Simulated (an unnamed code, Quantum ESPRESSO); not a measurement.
# Work function of Ca(111), 5 layers, one monolayer of S on hcp sites, part 4 of 6

Wanted: work functions and the surface dipole of Ca(111), 5 layers, one monolayer of S on hcp sites at several levels, with their cost.

Quantum ESPRESSO 7.5; plane-wave DFT, PBE, GBRV ultrasoft pseudopotentials; geometry and cross-check by the unnamed code with PAW datasets.

So far. Step 8 (Self-consistent run: open boundaries by the effective …): The upper level is 6.983 eV against 6.990 eV from the periodic run.

## Step 9: Ground state: PBE, SG15 norm-conserving

Next, another level on the same atoms.

Level of this step: plane-wave DFT, PBE, SG15 norm-conserving pseudopotentials (Quantum ESPRESSO 7.5).

Input file sg15-pbe.in:

```
&control
  prefix = 'sg15-pbe'
  outdir = './out'
  pseudo_dir = './pseudo'
  calculation = 'scf'
  tprnfor = .true.
/
&system
  ibrav = 0
  nat = 6
  ntyp = 2
  ecutwfc = 60
  ecutrho = 240
  occupations = 'smearing'
  smearing = 'mv'
  degauss = 0.02
  assume_isolated = 'esm'
  esm_bc = 'bc1'
/
&electrons
  conv_thr = 1e-07
  mixing_beta = 0.4
  electron_maxstep = 120
  mixing_mode = 'local-TF'
/
ATOMIC_SPECIES
  Ca  40.0780  Ca_ONCV_PBE-1.2.upf
  S   32.0600  S_ONCV_PBE-1.2.upf
CELL_PARAMETERS angstrom
  3.94565583902055 0.00000000000000 0.00000000000000
  1.97282791951028 3.41703819118220 0.00000000000000
  0.00000000000000 0.00000000000000 31.88645800830000
ATOMIC_POSITIONS crystal
  Ca  0.666666666667 0.666666666667 -0.217762922040
  Ca  -0.000000000000 -0.000000000000 -0.116728981440
  Ca  0.333333333333 0.333333333333 -0.015695040940
  Ca  0.666666666667 0.666666666667 0.083582865871
  Ca  -0.000000000000 -0.000000000000 0.185424021345
  S   0.666666666667 0.666666666667 0.217762922040
K_POINTS automatic
  6 6 1 0 0 0
```

Started as:

```sh
$ OMP_NUM_THREADS=1 mpirun -n 4 pw.x -nk 2 -in sg15-pbe.in > sg15-pbe.out
```

What it wrote:

```text
[banner, memory and clock lines left out]
Program PWSCF v.7.5 starts
[citation notice left out]

[...]
Message from routine setup:
[...]
bravais-lattice index     =            0
     lattice parameter (alat)  =       7.4562  a.u.
     unit-cell volume          =    2901.1616 (a.u.)^3
     number of atoms/cell      =            6
     number of atomic types    =            2
     number of electrons       =        56.00
     number of Kohn-Sham states=           34
     kinetic-energy cutoff     =      60.0000  Ry
     charge density cutoff     =     240.0000  Ry
     scf convergence threshold =      1.0E-07
     mixing beta               =       0.4000
     number of iterations used =            8  local-TF  mixing
     Exchange-correlation= PBE
                           (   1   4   3   4   0   0   0)

     Effective Screening Medium Method
     Boundary Conditions: Vacuum-Slab-Vacuum
     total charge in unit cell        =   0.0000
     grid points for fit at edges     =        4

[...]
PseudoPot. # 1 for Ca read from file:
     ./pseudo/Ca_ONCV_PBE-1.2.upf
     Pseudo is Norm-conserving, Zval = 10.0
     Generated using ONCVPSP code by D. R. Hamann
     Using radial grid of  602 points,  6 beta functions with:
                l(1) =   0
                l(2) =   0
                l(3) =   1
                l(4) =   1
                l(5) =   2
                l(6) =   2

     PseudoPot. # 2 for S  read from file:
     ./pseudo/S_ONCV_PBE-1.2.upf
     Pseudo is Norm-conserving, Zval =  6.0
     Generated using ONCVPSP code by D. R. Hamann
     Using radial grid of  602 points,  4 beta functions with:
                l(1) =   0
                l(2) =   0
                l(3) =   1
                l(4) =   1

     atomic species   valence    mass     pseudopotential
     Ca               10.00    40.07800     Ca( 1.00)
     S                 6.00    32.06000     S ( 1.00)

      6 Sym. Ops. (no inversion) found

[...]
number of k points=     7  Marzari-Vanderbilt smearing, width (Ry)=  0.0200
[...]
Dense  grid:   182289 G-vectors     FFT dimensions: (  40,  40, 300)

     Initial potential from superposition of free atoms

     starting charge      54.9700, renormalised to      56.0000

     negative rho (up, down):  8.525E-04 0.000E+00
     Starting wfcs are random

     Self-consistent Calculation

     iteration #  1     ecut=    60.00 Ry     beta= 0.40
     Davidson diagonalization with overlap
     ethr =  1.00E-02,  avg # of iterations = 39.9

     negative rho (up, down):  1.866E-02 0.000E+00

     total energy              =    -384.56016521 Ry
     estimated scf accuracy    <     107.86819750 Ry

     iteration #  2     ecut=    60.00 Ry     beta= 0.40
[...]
negative rho (up, down):  1.028E-02 0.000E+00

[...]
total energy              =    -388.71616913 Ry
     estimated scf accuracy    <       1.65633655 Ry

     iteration #  3     ecut=    60.00 Ry     beta= 0.40
[...]
negative rho (up, down):  5.212E-04 0.000E+00

[...]
total energy              =    -388.54386295 Ry
     estimated scf accuracy    <       1.12520365 Ry

     iteration #  4     ecut=    60.00 Ry     beta= 0.40
[...]
negative rho (up, down):  1.096E-03 0.000E+00

[...]
total energy              =    -389.05329767 Ry
     estimated scf accuracy    <       0.83404944 Ry

     iteration #  5     ecut=    60.00 Ry     beta= 0.40
[...]
negative rho (up, down):  4.078E-04 0.000E+00

[...]
total energy              =    -389.12070241 Ry
     estimated scf accuracy    <       0.45256225 Ry

     iteration #  6     ecut=    60.00 Ry     beta= 0.40
[...]
c_bands:  1 eigenvalues not converged
[...]
negative rho (up, down):  2.878E-04 0.000E+00

[...]
total energy              =    -389.20141204 Ry
     estimated scf accuracy    <       0.85049529 Ry

[...]
iteration # 56     ecut=    60.00 Ry     beta= 0.40
[...]
negative rho (up, down):  4.235E-05 0.000E+00

[...]
total energy              =    -389.31191456 Ry
     estimated scf accuracy    <       0.00000122 Ry

     iteration # 57     ecut=    60.00 Ry     beta= 0.40
[...]
negative rho (up, down):  3.622E-05 0.000E+00

[...]
total energy              =    -389.31191570 Ry
     estimated scf accuracy    <       0.00000046 Ry

     iteration # 58     ecut=    60.00 Ry     beta= 0.40
[...]
negative rho (up, down):  1.907E-05 0.000E+00

[...]
total energy              =    -389.31192019 Ry
     estimated scf accuracy    <       0.00000078 Ry

     iteration # 59     ecut=    60.00 Ry     beta= 0.40
[...]
End of self-consistent calculation

          k = 0.0000 0.0000 0.0000 ( 22751 PWs)   bands (ev):

   -47.5235 -47.2932 -47.1271 -47.1068 -43.7935 -28.5565 -28.4188 -28.4188
   -28.3093 -28.2097 -28.2097 -28.1355 -28.0713 -28.0569 -28.0569 -28.0370
   -28.0370 -25.0312 -24.8172 -24.8172 -15.3832  -8.8542  -8.4052  -7.6445
    -6.8127  -6.2584  -5.3587  -5.3587  -5.0312  -4.4744  -3.9550  -3.4136
    -2.9110  -2.9021

          k = 0.0000 0.1925 0.0000 ( 22732 PWs)   bands (ev):

   -47.5215 -47.2912 -47.1250 -47.1050 -43.7904 -28.5532 -28.4421 -28.4244
   -28.3052 -28.2340 -28.2155 -28.1305 -28.0846 -28.0679 -28.0629 -28.0587
   -28.0423 -25.0242 -24.8665 -24.8268 -15.2715  -8.4531  -8.0183  -7.2862
    -6.5254  -5.9936  -5.7184  -5.3031  -4.9267  -4.3422  -3.8988  -3.4929
    -3.3475  -3.2555

[...]
the Fermi energy is    -4.9771 ev

!    total energy              =    -389.31192403 Ry
     estimated scf accuracy    <       0.00000010 Ry
     smearing contrib. (-TS)   =       0.00263244 Ry
     internal energy E=F+TS    =    -389.31455647 Ry

     The total energy is F=E-TS. E is the sum of the following terms:
     one-electron contribution =    8523.76808267 Ry
     hartree contribution      =   -4277.75178316 Ry
     xc contribution           =     -55.30031168 Ry
     ewald contribution        =   -4580.03054431 Ry

     convergence has been achieved in  59 iterations

     Forces acting on atoms (cartesian axes, Ry/au):

     atom    1 type  1   force =     0.00000000    0.00000000    0.00298834
     atom    2 type  1   force =     0.00000000    0.00000000   -0.00093644
     atom    3 type  1   force =     0.00000000    0.00000000   -0.00173797
     atom    4 type  1   force =    -0.00000000   -0.00000000    0.00137992
     atom    5 type  1   force =     0.00000000    0.00000000    0.00475615
     atom    6 type  2   force =    -0.00000000   -0.00000000   -0.00646299

     Total force =     0.008895     Total SCF correction =     0.001196
     SCF correction compared to forces is large: reduce conv_thr to get better values

[...]
```

This step gave:

| Quantity | Value |
| --- | --- |
| free energy | -5296.8586 eV |
| Fermi energy | -4.977 eV |
| vacuum line at the lower end of the cell, over the Fermi level | 2.960 eV |
| vacuum line at the upper end of the cell, over the Fermi level | 6.995 eV |

The potential energy, planar mean oscillates, so the rows of the table below give means over windows of 3.19 Å about each position, cut where the curve ends. Its maxima inside the range that stand out by 2 % of the span (Å: eV): -5.3: 1.61, -2.1: 1.68, 1.1: 1.50, 4.5: 1.41. Its minima: -6.9: -7.77, -3.7: -7.68, -0.5: -7.64, 2.7: -7.67, 6.9: -13.6.

Electrostatic potential energy of an electron; zero at the Fermi level. Potential energy, planar mean against z; means over each step:

| z (Å) | potential energy, planar mean (eV) |
| --- | --- |
| -14.34 | 2.96 |
| -11.15 | 2.92 |
| -7.96 | -1.73 |
| -4.78 | -2.25 |
| -1.59 | -2.20 |
| 1.60 | -2.37 |
| 4.79 | -1.51 |
| 7.98 | 1.19 |
| 11.17 | 6.99 |
| 14.36 | 6.99 |

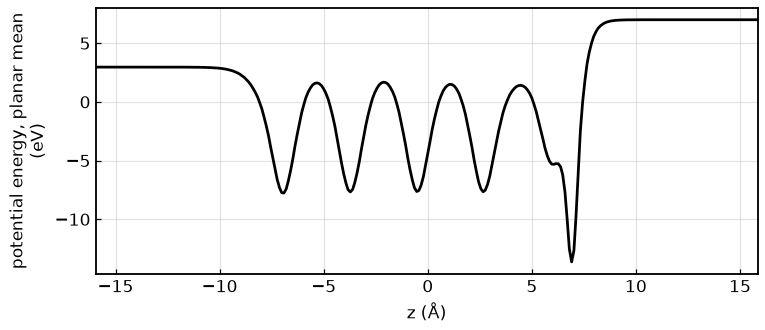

Potential energy, planar mean against z.

The upper face goes from 6.983 eV (PBE, GBRV) to 6.995 eV, a change of +0.011 eV, a small one, from the pseudopotentials and their cutoffs.

## Step 10: Ground state: PW91, GBRV ultrasoft

Level of this step: plane-wave DFT, PW91, GBRV ultrasoft pseudopotentials made under PBE (Quantum ESPRESSO 7.5). input_dft overrides the functional of the files.

gbrv-pw91.in, as its differences from the input of step 9:

```diff
@@ -1,3 +1,3 @@
 &control
-  prefix = 'sg15-pbe'
+  prefix = 'gbrv-pw91'
   outdir = './out'
@@ -11,4 +11,5 @@
   ntyp = 2
-  ecutwfc = 60
-  ecutrho = 240
+  ecutwfc = 40
+  ecutrho = 200
+  input_dft = 'pw91'
   occupations = 'smearing'
@@ -26,4 +27,4 @@
 ATOMIC_SPECIES
-  Ca  40.0780  Ca_ONCV_PBE-1.2.upf
-  S   32.0600  S_ONCV_PBE-1.2.upf
+  Ca  40.0780  ca_pbe_v1.uspp.F.UPF
+  S   32.0600  s_pbe_v1.4.uspp.F.UPF
 CELL_PARAMETERS angstrom
```

Started as:

```sh
$ OMP_NUM_THREADS=1 mpirun -n 4 pw.x -nk 2 -in gbrv-pw91.in > gbrv-pw91.out
```

What it wrote:

```text
[banner, memory and clock lines left out]
Program PWSCF v.7.5 starts
[citation notice left out]

[...]
Message from routine setup:
[...]
bravais-lattice index     =            0
     lattice parameter (alat)  =       7.4562  a.u.
     unit-cell volume          =    2901.1616 (a.u.)^3
     number of atoms/cell      =            6
     number of atomic types    =            2
     number of electrons       =        56.00
     number of Kohn-Sham states=           34
     kinetic-energy cutoff     =      40.0000  Ry
     charge density cutoff     =     200.0000  Ry
     scf convergence threshold =      1.0E-07
     mixing beta               =       0.4000
     number of iterations used =            8  local-TF  mixing
     Exchange-correlation= PW91
                           (   1   4   2   2   0   0   0)

     Effective Screening Medium Method
     Boundary Conditions: Vacuum-Slab-Vacuum
     total charge in unit cell        =   0.0000
     grid points for fit at edges     =        4

[...]
PseudoPot. # 1 for Ca read from file:
     ./pseudo/ca_pbe_v1.uspp.F.UPF
     Pseudo is Ultrasoft + core correction, Zval = 10.0
     Generated by new atomic code, or converted to UPF format
     Using radial grid of  845 points,  6 beta functions with:
                l(1) =   0
                l(2) =   0
                l(3) =   1
                l(4) =   1
                l(5) =   2
                l(6) =   2
     Q(r) pseudized with  8 coefficients,  rinner =    1.500   1.500   1.500
                                                       1.500   1.500

     PseudoPot. # 2 for S  read from file:
     ./pseudo/s_pbe_v1.4.uspp.F.UPF
     Pseudo is Ultrasoft + core correction, Zval =  6.0
     Generated by new atomic code, or converted to UPF format
     Using radial grid of  907 points,  6 beta functions with:
                l(1) =   0
                l(2) =   0
                l(3) =   1
                l(4) =   1
                l(5) =   2
                l(6) =   2
     Q(r) pseudized with  8 coefficients,  rinner =    1.300   1.300   1.300
                                                       1.300   1.300

     atomic species   valence    mass     pseudopotential
     Ca               10.00    40.07800     Ca( 1.00)
     S                 6.00    32.06000     S ( 1.00)

      6 Sym. Ops. (no inversion) found

[...]
number of k points=     7  Marzari-Vanderbilt smearing, width (Ry)=  0.0200
[...]
Dense  grid:   138559 G-vectors     FFT dimensions: (  36,  36, 288)

     Smooth grid:    98673 G-vectors     FFT dimensions: (  30,  30, 243)

     Initial potential from superposition of free atoms

     starting charge      55.9727, renormalised to      56.0000

     negative rho (up, down):  3.437E-05 0.000E+00
     Starting wfcs are   54 randomized atomic wfcs

     per-process dynamical memory:    63.4 Mb

     Self-consistent Calculation

     iteration #  1     ecut=    40.00 Ry     beta= 0.40
     Davidson diagonalization with overlap
     ethr =  1.00E-02,  avg # of iterations =  1.0

     total energy              =    -398.99108638 Ry
     estimated scf accuracy    <       0.88006089 Ry

     iteration #  2     ecut=    40.00 Ry     beta= 0.40
[...]
negative rho (up, down):  9.083E-06 0.000E+00

[...]
total energy              =    -399.15992263 Ry
     estimated scf accuracy    <       1.27747619 Ry

     iteration #  3     ecut=    40.00 Ry     beta= 0.40
[...]
negative rho (up, down):  9.148E-05 0.000E+00

[...]
total energy              =    -398.95611830 Ry
     estimated scf accuracy    <       1.84688940 Ry

     iteration #  4     ecut=    40.00 Ry     beta= 0.40
[...]
negative rho (up, down):  3.279E-04 0.000E+00

[...]
total energy              =    -399.04123861 Ry
     estimated scf accuracy    <       0.11663525 Ry

     iteration #  5     ecut=    40.00 Ry     beta= 0.40
[...]
c_bands:  2 eigenvalues not converged
     c_bands:  3 eigenvalues not converged
     c_bands:  1 eigenvalues not converged
[...]
negative rho (up, down):  4.033E-04 0.000E+00

[...]
total energy              =    -399.12808806 Ry
     estimated scf accuracy    <       0.11219846 Ry

     iteration #  6     ecut=    40.00 Ry     beta= 0.40
[...]
negative rho (up, down):  7.753E-04 0.000E+00

[...]
total energy              =    -399.09246279 Ry
     estimated scf accuracy    <       0.13388904 Ry

[...]
iteration # 39     ecut=    40.00 Ry     beta= 0.40
[...]
c_bands:  2 eigenvalues not converged
[...]
negative rho (up, down):  4.635E-05 0.000E+00

[...]
total energy              =    -399.12443298 Ry
     estimated scf accuracy    <       0.00000209 Ry

     iteration # 40     ecut=    40.00 Ry     beta= 0.40
[...]
negative rho (up, down):  5.420E-05 0.000E+00

[...]
total energy              =    -399.12443067 Ry
     estimated scf accuracy    <       0.00000089 Ry

     iteration # 41     ecut=    40.00 Ry     beta= 0.40
[...]
negative rho (up, down):  4.983E-05 0.000E+00

[...]
total energy              =    -399.12443211 Ry
     estimated scf accuracy    <       0.00000020 Ry

     iteration # 42     ecut=    40.00 Ry     beta= 0.40
[...]
negative rho (up, down):  4.954E-05 0.000E+00

[...]
End of self-consistent calculation

          k = 0.0000 0.0000 0.0000 ( 12415 PWs)   bands (ev):

   -47.5409 -47.3141 -47.1512 -47.1316 -43.8024 -28.5756 -28.4392 -28.4392
   -28.3320 -28.2329 -28.2329 -28.1623 -28.0981 -28.0832 -28.0832 -28.0640
   -28.0640 -25.0354 -24.8241 -24.8241 -15.4095  -8.8732  -8.4240  -7.6646
    -6.8326  -6.2841  -5.3837  -5.3837  -5.0433  -4.4976  -3.9888  -3.4572
    -2.9690  -2.9479

          k = 0.0000 0.1925 0.0000 ( 12467 PWs)   bands (ev):

   -47.5390 -47.3121 -47.1492 -47.1298 -43.7993 -28.5722 -28.4626 -28.4448
   -28.3279 -28.2573 -28.2387 -28.1574 -28.1111 -28.0946 -28.0893 -28.0858
   -28.0692 -25.0284 -24.8735 -24.8337 -15.2975  -8.4716  -8.0365  -7.3055
    -6.5448  -6.0190  -5.7427  -5.3274  -4.9426  -4.3676  -3.9339  -3.5349
    -3.3980  -3.3085

[...]
the Fermi energy is    -4.9991 ev

!    total energy              =    -399.12443182 Ry
     estimated scf accuracy    <       0.00000005 Ry
     smearing contrib. (-TS)   =       0.00262742 Ry
     internal energy E=F+TS    =    -399.12705924 Ry

     The total energy is F=E-TS. E is the sum of the following terms:
     one-electron contribution =    8526.82568558 Ry
     hartree contribution      =   -4278.07961447 Ry
     xc contribution           =     -67.84258604 Ry
     ewald contribution        =   -4580.03054431 Ry

     convergence has been achieved in  42 iterations

     negative rho (up, down):  4.954E-05 0.000E+00

     Forces acting on atoms (cartesian axes, Ry/au):

     atom    1 type  1   force =     0.00000000    0.00000000    0.00342441
     atom    2 type  1   force =     0.00000000    0.00000000   -0.00093857
     atom    3 type  1   force =     0.00000000    0.00000000   -0.00162836
     atom    4 type  1   force =     0.00000000    0.00000000    0.00111462
     atom    5 type  1   force =     0.00000000    0.00000000    0.00591819
     atom    6 type  2   force =     0.00000000    0.00000000   -0.00778879

     Total force =     0.010592     Total SCF correction =     0.000748

[...]
```

This step gave:

```
free energy                                                    : -5430.3645 eV
Fermi energy                                                   : -4.999 eV
vacuum line at the lower end of the cell, over the Fermi level : 2.976 eV
vacuum line at the upper end of the cell, over the Fermi level : 7.022 eV
```

The potential energy, planar mean oscillates, so the rows of the table below give means over windows of 3.21 Å about each position, cut where the curve ends. Its maxima inside the range that stand out by 2 % of the span (Å: eV): -5.3: 1.64, -2.1: 1.70, 1.1: 1.51, 4.4: 1.40. Its minima: -7.0: -11.5, -3.8: -11.3, -0.6: -11.3, 2.7: -11.4, 6.0: -9.00.

Electrostatic potential energy of an electron; zero at the Fermi level. The potential energy, planar mean by z; means over each step:

| z (Å) | potential energy, planar mean (eV) |
| --- | --- |
| -14.33 | 2.98 |
| -11.12 | 2.93 |
| -7.92 | -2.81 |
| -4.71 | -3.27 |
| -1.50 | -3.23 |
| 1.71 | -3.40 |
| 4.92 | -2.64 |
| 8.13 | 2.70 |
| 11.34 | 7.02 |
| 14.55 | 7.02 |

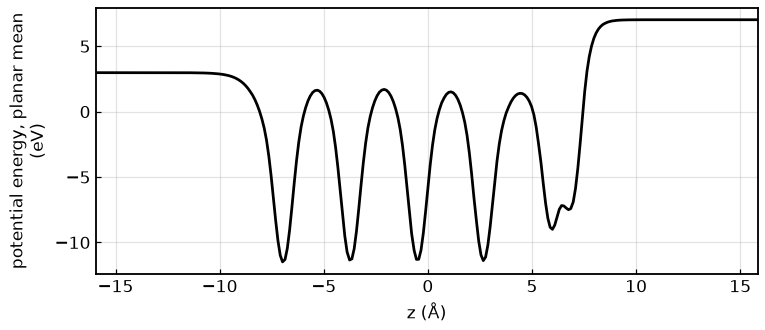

Potential energy, planar mean, plotted against z.

The upper face goes from 6.983 eV (PBE, GBRV) to 7.022 eV, a change of +0.039 eV.

[end of part 4 of 6]

[Logs are printed without paths, hosts, clocks, repeated set-up lines and the standing remarks that a program may print on its own settings, such as how far it seeks lower states.]

[Hosts, paths, dates, database ids (printed as entryN), source tags and the programs' standing remarks are cut or masked in the printed files.]

[Maps of the electrostatic potential energy from the unnamed code leave out the sawtooth potential of an applied field or a dipole correction, so their vacuum need not be flat; planar profiles and work functions include it.]
